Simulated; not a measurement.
# Na interstitial in AlN: how the atoms around it move

A Na interstitial in AlN, a crystal with space group F4̄3m: charge state +1, in a supercell of 55 atoms. The atoms were relaxed with r²SCAN.

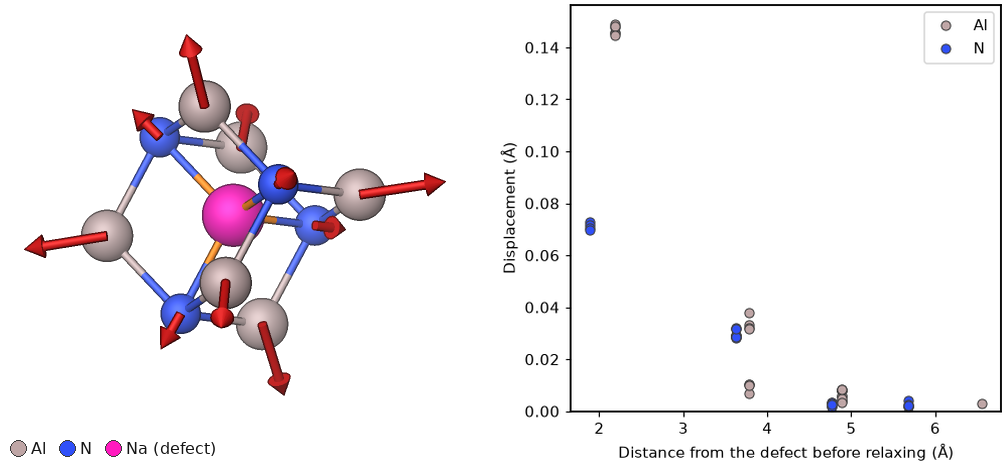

Left: the surroundings of the defect before relaxing, with arrows 10 times as long as the displacements. Right: how far each other atom moves.

The nearest neighbours of the Na atom are four N. Their distance from it grows from 1.89 to 1.96 Å on average. The largest displacement of another atom is 0.15 Å; beyond 4.6 Å, half the shortest distance between a defect and its periodic image, no atom moves by more than 0.01 Å.

Cost of the run (relaxation of atoms, r2SCAN, NaAl27N27, 55 atoms, charge +1, k-mesh 1×1×1, cutoff 500 eV): 57 s of wall time on 4 threads of Intel Xeon Platinum 8259CL at 2.50GHz (Skylake/Cascade Lake), shared host.
